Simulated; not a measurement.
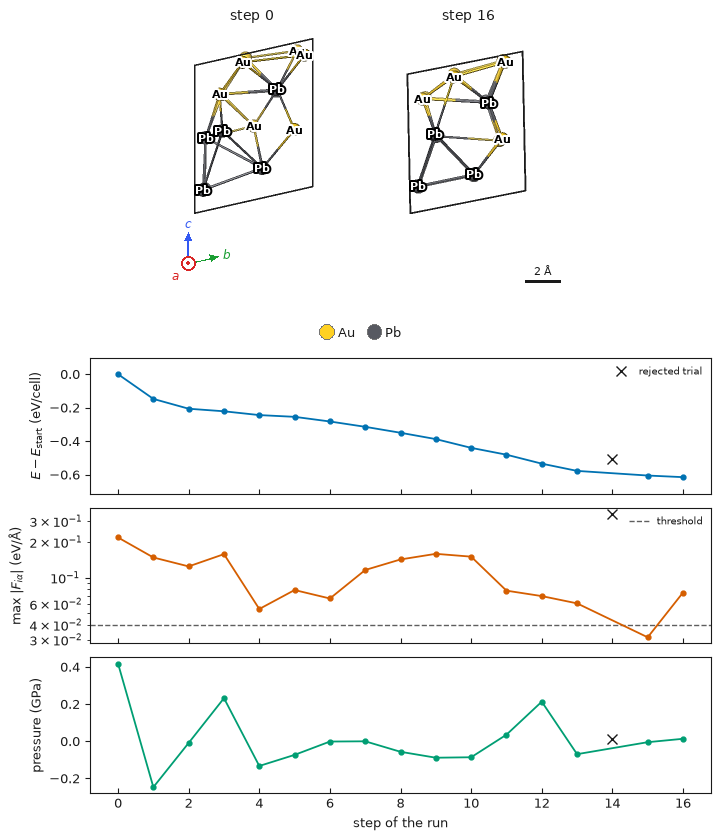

First and last geometry of a relaxation of a crystal of PbAu (a generated structure, set up in P1) (coarse preliminary run), with the history of the run. A ball-and-stick model of the cell of the calculation, reduced to other axes (origin shifted), seen along the a axis. Lengths and directions refer to the drawn axes.

Case: elements placed on the bcc lattice with unlike neighbours, relaxed further on a centred mesh.

Level of theory: DFT PBE, scalar-relativistic, plane waves, PAW.

The input:
```yaml
crystal:
  lattice:
    - [6.9034099268, 0.007392669, -0.0223586837]
    - [0.007392669, 8.5062203894, -0.851807088]
    - [-0.0223586837, -0.851807088, 6.9475032035]
  atoms:
    - { symbol: Au, position: [0.9818222527, 0.9850536107, 0.0370510502] }
    - { symbol: Au, position: [0.5140134223, 0.9451545582, 0.9737283121] }
    - { symbol: Au, position: [0.0036787394, 0.0148670084, 0.4710428087] }
    - { symbol: Au, position: [0.4953224025, 0.4563656097, 0.0579886966] }
    - { symbol: Au, position: [0.4954473449, 0.9902314275, 0.4973151799] }
    - { symbol: Au, position: [0.0127140234, 0.542430482, 0.4029129775] }
    - { symbol: Au, position: [0.2142689801, 0.8095660651, 0.6918483282] }
    - { symbol: Au, position: [0.7886389061, 0.8039857032, 0.670301741] }
    - { symbol: Pb, position: [0.0002016884, 0.535283704, 0.8090923779] }
    - { symbol: Pb, position: [0.2569571879, 0.2439449484, 0.3297068514] }
    - { symbol: Pb, position: [0.7478588191, 0.2464574548, 0.3261492342] }
    - { symbol: Pb, position: [0.2553402866, 0.7536944375, 0.2030979329] }
    - { symbol: Pb, position: [0.2439372482, 0.1864255026, 0.8313027999] }
    - { symbol: Pb, position: [0.499112173, 0.5566441084, 0.6669826835] }
    - { symbol: Pb, position: [0.7425391949, 0.7453079187, 0.2105166488] }
    - { symbol: Pb, position: [0.7477329377, 0.1912623801, 0.8169272334] }
  symmetry: { detect: false }
basis:
  ecutwfc: 420
kpoints:
  mp_grid: { grid: [3, 3, 3] }
hamiltonian:
  xc: pbe
scf:
  occupations: { method: gaussian, width: 0.1 }
  lower_state_search: "off"
output:
  forces: true
  stress: true
  eigenvalues: true
relax:
  adjacent_minimum: "off"
  f_tol: 0.04
  max_steps: 25
  cell: { stress_tol: 0.3 }
```

Run as
```bash
dft run input.yaml --threads 4 --pin off --max-ram 9216MiB --backend cpu --events-out ev --progress --plain --runs-dir out
```

What do the curves and the structures tell?

The run was cut off at its time limit before the relaxation converged, so the last structure is only a point on the way. The atom that moves furthest relative to the cell is Au6 (1.96 Å along [0 3 −1]). By element the largest moves are Au 1.96 Å, Pb 1.02 Å. The drawn cell changes at constant volume: a 6.903 → 7.493 Å (+8.5 %), b 7.000 → 6.786 Å (−3.1 %), c 8.549 → 8.047 Å (−5.9 %), α 77.3° → 80.1°, β 89.9° → 90.0°, γ 89.6° → 89.9°. Near-neighbour distances that change, for instance: Au6–Au7 3.031 → 5.388 Å, Au6–Au8 3.013 → 5.246 Å, Au6–Pb16 4.867 → 2.983 Å, Au6–Pb13 4.746 → 3.033 Å. Among the angles between lasting bonds that change: Au5–Pb15–Au6 114.9° → 154.0°, Au5–Pb12–Au6 111.4° → 149.4°, Au2–Pb15–Au6 172.1° → 143.9°. The space group stays P1 (No. 1). After 15 accepted moves (16 points after the start) the energy has fallen by 0.614 eV per cell of the calculation. Largest force component: 0.22 eV/Å at the start, 0.075 eV/Å at the end. The pressure goes from 0.42 to 0.01 GPa. The line search rejected the trial step at point 14 of the run.

The PBE cell relaxation behind this (16 atoms in its input) was stopped at its time limit after 4.7 min of wall time on 4 threads of Intel Xeon 6975P-C (Granite Rapids), with a peak memory of 1.9 GiB. The host was shared with other jobs. The program was a development build.
